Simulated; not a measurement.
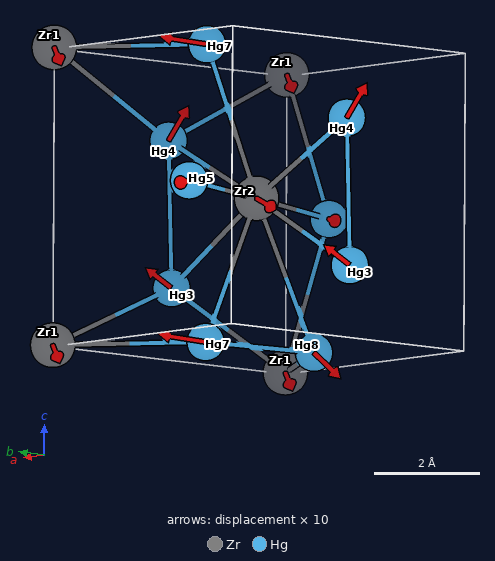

A relaxation of solid ZrHg₃ (built on the A15_223 type) (coarse preliminary run). The starting structure is drawn; red arrows show the displacements (the part carried along by the change of the cell is left out), magnified 10 times.

A ball-and-stick model of the cell of the calculation, seen from a free direction.

Case: A15 type (Pm-3n, No. 223); cell x1, atoms moved at random (sigma 0.05 Å) and cell strained at random (1.5 %), then relaxed without symmetry.

Theory: DFT PBE, scalar-relativistic, plane waves, PAW.

Input
```yaml
crystal:
  lattice:
    - [5.6208054147, -0.0559581112, 0.1177262837]
    - [-0.0559581112, 5.6615737772, -0.017278176]
    - [0.1177262837, -0.017278176, 5.7463930179]
  atoms:
    - { symbol: Zr, position: [-0.0077891001, 0.0067311851, 1.003235663] }
    - { symbol: Zr, position: [0.5155838832, 0.4990398139, 0.5065102726] }
    - { symbol: Hg, position: [-0.0010806579, 0.492326558, 0.2427872705] }
    - { symbol: Hg, position: [0.0006302893, 0.5072327265, 0.7368157468] }
    - { symbol: Hg, position: [0.2568898087, -0.012671432, 0.5017378191] }
    - { symbol: Hg, position: [0.7471448733, 0.0106346775, 0.5000537701] }
    - { symbol: Hg, position: [0.4885515781, 0.7357143622, -7.05367e-05] }
    - { symbol: Hg, position: [0.5000693255, 0.2609921089, 0.0089299946] }
basis:
  ecutwfc: 420
kpoints:
  mp_grid: { grid: [4, 4, 4] }
hamiltonian:
  xc: pbe
scf:
  occupations: { method: gaussian, width: 0.1 }
output:
  forces: true
  stress: true
  eigenvalues: true
relax:
  adjacent_minimum: "off"
  f_tol: 0.015
  max_steps: 120
  cell: { stress_tol: 0.15 }
```

Command:
```bash
dft run input.yaml --threads 1 --pin off --max-ram 2560MiB --backend cpu --events-out ev --progress --plain --runs-dir out
```

**Describe the change and its energy.**

The atom that moves furthest relative to the cell is Hg7 (0.094 Å roughly along [1 2 0]). Largest moves by element: Hg 0.094 Å, Zr 0.077 Å. Cell: a 5.622 → 5.702 Å (+1.4 %), b 5.662 → 5.697 Å (+0.6 %), c 5.748 → 5.699 Å (−0.8 %), α 90.4° → 90.6°, β 87.6° → 88.7°, γ 91.1° → 90.8°. Volume +1.2 %. Near-neighbour distances that change, for instance: Hg7–Hg8 2.691 → 2.848 Å, Hg7–Hg8 (another image) 2.974 → 2.849 Å, Zr1–Hg3 3.067 → 3.183 Å, Zr2–Hg4 3.080 → 3.193 Å. Bond angles that change, for instance: Zr2–Hg6–Hg5 110.6° → 115.0°, Hg6–Hg5–Hg6 174.6° → 178.8°, Zr1–Hg7–Zr1 122.8° → 126.9°. The space group stays P1 (No. 1). Over 2 accepted moves (3 points after the start) the energy falls by 0.132 eV per cell of the calculation. The largest force component goes from 1.1 to 0.0064 eV/Å. The pressure goes from 1.43 to 0.07 GPa. The SCF was repeated once at an unchanged geometry on a basis and grid sized afresh for the cell, which shifted the energy by 0.6 meV per cell of the calculation at most.

Cost: the PBE cell relaxation behind this (8 atoms in its input) took 4.9 min (wall time) on one thread of Arm Neoverse V1, with a peak memory of 0.66 GiB. The host was shared with other jobs. The program was a development build.
